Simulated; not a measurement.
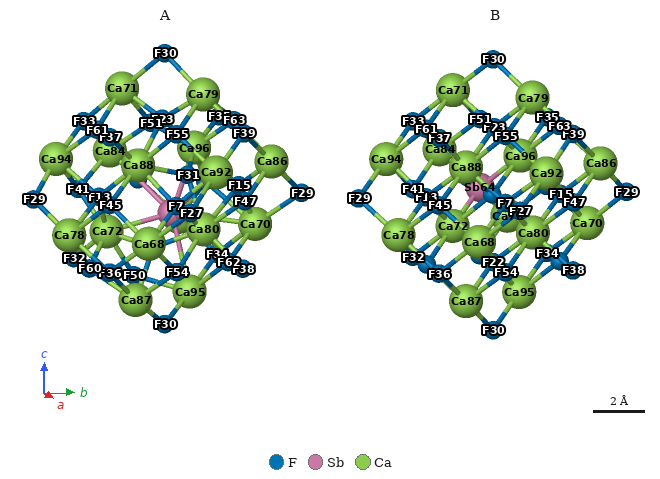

Two geometries of a defect cell of composition F63SbCa32, drawn at one scale. One is the start of a relaxation, the other its converged end. The picture is a ball-and-stick view of the atoms within 5.8 Å of the atom that moves most (axes of the cell of the calculation (origin shifted)), seen slightly off an axis.

The calculation used DFT, PBEsol, PAW, plane waves. (plane-wave cutoff 420 eV; k-point mesh 1 × 1 × 1; mesh shifted by (0.25, 0.25, 0.25); no spin polarisation; atoms relaxed in a fixed cell; force threshold 0.03 eV/Å; at most 80 steps)

Which geometry has the lower energy?

Structure A is the relaxed one. The atoms of the start lie slightly off their symmetric places, so part of the fall in energy undoes that. Over 23 geometry steps the energy falls by 6.082 eV per cell of the calculation. The largest force component goes from 4 to 0.027 eV/Å. The largest move is that of an F atom, 1.52 Å along [1 1 1]. Largest moves by element: F 1.52 Å, Sb 1.49 Å, Ca 0.67 Å. The cell stays as it was. Some distances before and after: Ca–F 2.356 → 4.404 Å, Ca–F 2.393 → 3.941 Å, Ca–Sb 2.386 → 3.834 Å, Ca–Sb 4.466 → 3.201 Å. Bonds break, among them: Ca–F (2.35 → 3.19 Å), Ca–F (2.36 → 4.40 Å), Ca–F (2.39 → 3.94 Å). Bond angles that change, for instance: Ca–Sb–Ca 108.9° → 71.5°, Ca–Sb–Ca 108.1° → 74.0°, Ca–F–Ca 111.2° → 144.6°. The run may lie on a higher electronic state than the lowest, so the end point isn't shown to be the ground-state structure. The run took 25 s on 1 × NVIDIA GB200 with 8 threads of Arm Neoverse-V2, peak memory 2.2 GiB.
